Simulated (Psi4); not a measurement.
# Single-point calculation of C$_{3}$H$_{5}$N

- system: C$_{3}$H$_{5}$N
- method: B3LYP/6-31G*, RKS (Psi4 1.11)

The geometry comes from this level: PBE0-D4/def2-TZVP.

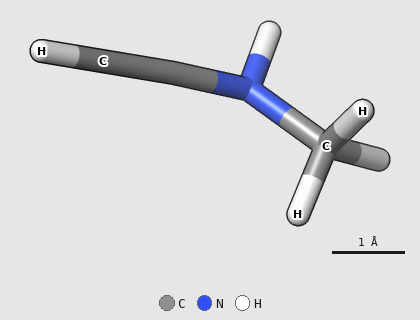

Figure 1. The structure (stick view, seen at a tilt).

## Input (c3h5n.py)
```python
import psi4

psi4.set_memory(1600000000)
psi4.set_num_threads(1)
psi4.core.set_output_file('output.dat', False)

molecule = psi4.geometry("""
0 1
C     -0.615800     0.605500    -2.023900
C      0.009300     0.441800    -1.008400
N      0.709600     0.206000     0.106500
C      0.090000    -0.595800     1.147700
H     -1.153700     0.750900    -2.928500
H      1.229300     1.001900     0.443900
H      0.825700    -0.788400     1.929400
H     -0.216300    -1.552100     0.723200
H     -0.789500    -0.115900     1.592900
symmetry c1
""")

psi4.set_options({
    'basis': '6-31G*',
    'scf_type': 'df',
    'guess': 'sad',
})

E = psi4.energy("B3LYP")
print('E =', round(E, 9))
```

Machine: 1 thread of AMD EPYC (Zen 5), 192 GiB of memory available, shared host.

Run as:
```bash
python c3h5n.py
```

## What the program printed
```
=> Loading Basis Set <=

    Name: 6-31G*
    Role: ORBITAL
    Keyword: BASIS

         ---------------------------------------------------------
                                   SCF
                              RKS Reference
                        1 Threads,   1525 MiB Core
         ---------------------------------------------------------

  ==> Geometry <==

    Molecular point group: c1
    Full point group: C1

    Geometry (in Angstrom), charge = 0, multiplicity = 1:

       Center              X                  Y                   Z               Mass
    ------------   -----------------  -----------------  -----------------  -----------------
         C           -0.681808692471     0.467541712225    -1.672366198433    12.000000000000
         C           -0.056708692471     0.303841712225    -0.656866198433    12.000000000000
         N            0.643591307529     0.068041712225     0.458033801567    14.003074004430
         C            0.023991307529    -0.733758287775     1.499233801567    12.000000000000
         H           -1.219708692471     0.612941712225    -2.576966198433     1.007825032230
         H            1.163291307529     0.863941712225     0.795433801567     1.007825032230
         H            0.759691307529    -0.926358287775     2.280933801567     1.007825032230
         H           -0.282308692471    -1.690058287775     1.074733801567     1.007825032230
         H           -0.855508692471    -0.253858287775     1.944433801567     1.007825032230

  Running in c1 symmetry.

  Rotational constants: A =      1.18488  B =      0.16099  C =      0.14631 [cm^-1]
  Rotational constants: A =  35521.86010  B =   4826.20946  C =   4386.26888 [MHz]
  Nuclear repulsion =  105.660984953060407

  Charge       = 0
  Multiplicity = 1
  Electrons    = 30
  Nalpha       = 15
  Nbeta        = 15

  ==> Algorithm <==

  SCF Algorithm Type is DF.
  DIIS enabled.
  MOM disabled.
  Fractional occupation disabled.
  Guess Type is SAD.
  Energy threshold   = 1.00e-06
  Density threshold  = 1.00e-06
  Integral threshold = 1.00e-12

  ==> Primary Basis <==

  Basis Set: 6-31G*
    Blend: 6-31G*
    Number of shells: 34
    Number of basis functions: 70
    Number of Cartesian functions: 70
    Spherical Harmonics?: false
    Max angular momentum: 2

  ==> DFT Potential <==

   => LibXC <=

    Version 7.1.2

   => Composite Functional: B3LYP <=

    B3LYP Hyb-GGA Exchange-Correlation Functional

    Deriv               =              1
    GGA                 =           TRUE
    Meta                =          FALSE

    Exchange Hybrid     =           TRUE
    MP2 Hybrid          =          FALSE

   => Exchange Functionals <=

    0.0800   Slater exchange
    0.7200         Becke 88

   => Exact (HF) Exchange <=

    0.2000               HF

   => Correlation Functionals <=

    0.1900   Vosko, Wilk & Nusair (VWN5_RPA)
    0.8100   Lee, Yang & Parr

   => LibXC Density Thresholds  <==

    XC_HYB_GGA_XC_B3LYP:  1.00E-15

   => Molecular Quadrature <=

    Radial Scheme          =       TREUTLER
    Pruning Scheme         =           NONE
    Nuclear Scheme         =       TREUTLER

    Blocking Scheme        =         OCTREE
    BS radius alpha        =              1
    Pruning alpha          =              1
    Radial Points          =             75
    Spherical Points       =            302
    Total Points           =         192679
    Total Blocks           =           1506
    Max Points             =            255
    Max Functions          =             70
    Weights Tolerance      =       1.00E-15

   => Loading Basis Set <=

    Name: (6-31G* AUX)
    Role: JKFIT
    Keyword: DF_BASIS_SCF

  ==> Integral Setup <==

  DFHelper Memory: AOs need 0.019 GiB; user supplied 0.784 GiB.
  SCF_SUBTYPE=INCORE selected. In-core MEM_DF algorithm will be used.
  Using in-core AOs.

  ==> MemDFJK: Density-Fitted J/K Matrices <==

    J tasked:                   Yes
    K tasked:                   Yes
    wK tasked:                   No
    Memory [MiB]:               802
    Algorithm:                 Core
    Schwarz Cutoff:           1E-12
    Mask sparsity (%):       0.2449
    Fitting Condition:        1E-10

   => Auxiliary Basis Set <=

  Basis Set: (6-31G* AUX)
    Blend: CC-PVDZ-JKFIT
    Number of shells: 141
    Number of basis functions: 449
    Number of Cartesian functions: 449
    Spherical Harmonics?: false
    Max angular momentum: 3

  Cached 100.0% of DFT collocation blocks in 0.334 [GiB].

  Minimum eigenvalue in the overlap matrix is 3.9215757201E-04.
  Reciprocal condition number of the overlap matrix is 5.8440990521E-05.
    Using symmetric orthogonalization.

  ==> Pre-Iterations <==

  SCF Guess: Superposition of Atomic Densities via on-the-fly atomic UHF (no occupation information).

   -------------------------
    Irrep   Nso     Nmo
   -------------------------
     A         70      70
   -------------------------
    Total      70      70
   -------------------------

  ==> Iterations <==

                           Total Energy        Delta E     RMS |[F,P]|

   @DF-RKS iter SAD:  -171.43961488602937   -1.71440e+02   0.00000e+00
   @DF-RKS iter   1:  -171.71016576877463   -2.70551e-01   1.03102e-02 DIIS/ADIIS
   @DF-RKS iter   2:  -171.71566478117279   -5.49901e-03   1.03807e-02 DIIS/ADIIS
   @DF-RKS iter   3:  -171.98361969701875   -2.67955e-01   1.15836e-03 DIIS/ADIIS
   @DF-RKS iter   4:  -171.98575658955832   -2.13689e-03   5.81707e-04 DIIS/ADIIS
   @DF-RKS iter   5:  -171.98635920699977   -6.02617e-04   2.90287e-04 DIIS/ADIIS
   @DF-RKS iter   6:  -171.98655973385902   -2.00527e-04   4.54571e-05 DIIS
   @DF-RKS iter   7:  -171.98656441537565   -4.68152e-06   7.99780e-06 DIIS
   @DF-RKS iter   8:  -171.98656454983225   -1.34457e-07   2.76856e-06 DIIS
   @DF-RKS iter   9:  -171.98656456830381   -1.84716e-08   4.29587e-07 DIIS
  Energy and wave function converged.

  ==> Post-Iterations <==

   Electrons on quadrature grid:
      Ntotal   =   30.0000023292 ; deviation = 2.329e-06

    Orbital Energies [Eh]
    ---------------------

    Doubly Occupied:

       1A    -14.359236     2A    -10.218850     3A    -10.197982
       4A    -10.158265     5A     -0.938236     6A     -0.730058
       7A     -0.683604     8A     -0.564943     9A     -0.497038
      10A     -0.473772    11A     -0.441747    12A     -0.399298
      13A     -0.324291    14A     -0.259663    15A     -0.204357

    Virtual:

      16A      0.058290    17A      0.090260    18A      0.101720
      19A      0.131318    20A      0.140904    21A      0.165756
      22A      0.181058    23A      0.213208    24A      0.293036
      25A      0.428350    26A      0.522438    27A      0.536934
      28A      0.539796    29A      0.573992    30A      0.585141
      31A      0.661713    32A      0.688592    33A      0.714574
      34A      0.738336    35A      0.791638    36A      0.848403
      37A      0.879258    38A      0.884876    39A      0.908003
      40A      0.944992    41A      0.965277    42A      1.002104
      43A      1.221075    44A      1.239201    45A      1.367897
      46A      1.387628    47A      1.464789    48A      1.563403
      49A      1.588926    50A      1.657750    51A      1.749851
      52A      1.841794    53A      1.938546    54A      1.956878
      55A      1.998514    56A      2.028490    57A      2.063984
      58A      2.258338    59A      2.301412    60A      2.376710
      61A      2.499715    62A      2.526720    63A      2.713497
      64A      2.836540    65A      2.973768    66A      3.390940
      67A      4.099111    68A      4.208993    69A      4.305033
      70A      4.701873

    Final Occupation by Irrep:
              A
    DOCC [    15 ]
    NA   [    15 ]
    NB   [    15 ]

  @DF-RKS Final Energy:  -171.98656456830381

   => Energetics <=

    Nuclear Repulsion Energy =            105.6609849530604066
    One-Electron Energy =                -439.8334716826936983
    Two-Electron Energy =                 182.4315656305115851
    DFT Exchange-Correlation Energy =     -20.2456434691820846
    Empirical Dispersion Energy =           0.0000000000000000
    VV10 Nonlocal Energy =                  0.0000000000000000
    Total Energy =                       -171.9865645683038053

Computation Completed

Properties will be evaluated at   0.000000,   0.000000,   0.000000 [a0]

Properties computed using the SCF density matrix

 Multipole Moments:

 ------------------------------------------------------------------------------------
     Multipole            Electronic (a.u.)      Nuclear  (a.u.)        Total (a.u.)
 ------------------------------------------------------------------------------------

 L = 1.  Multiply by 2.5417464519 to convert [e a0] to [Debye]
 Dipole X            :          0.4891178           -0.4092406            0.0798772
 Dipole Y            :          1.4136009           -1.3064596            0.1071413
 Dipole Z            :         -2.6214398            3.2972207            0.6757809
 Magnitude           :                                                    0.6888682

 ------------------------------------------------------------------------------------

	total time  =          4 seconds =       0.07 minutes
```

## Standard output
```
E = -171.986564568
```

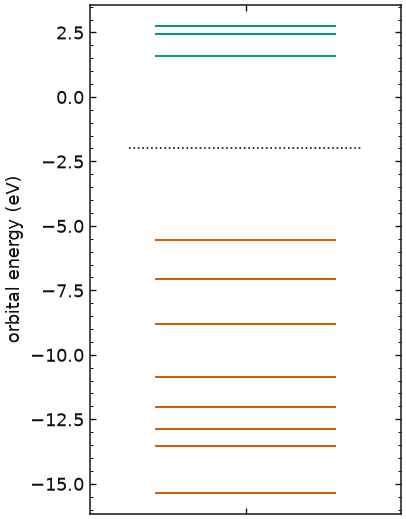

Figure 2. Orbital energies near the frontier; the dotted line parts filled from empty levels, and levels within 0.02 eV of each other stand side by side. Highest filled −5.56 eV, lowest empty 1.59 eV, 7.15 eV apart.

## Summary

- outcome: converged
- total energy: −171.986565 hartree
- basis functions: 70
- HOMO: −5.56 eV
- LUMO: 1.59 eV
- dipole moment: 1.75 D
- wall time: 5.4 s
- peak memory: 0.57 GiB
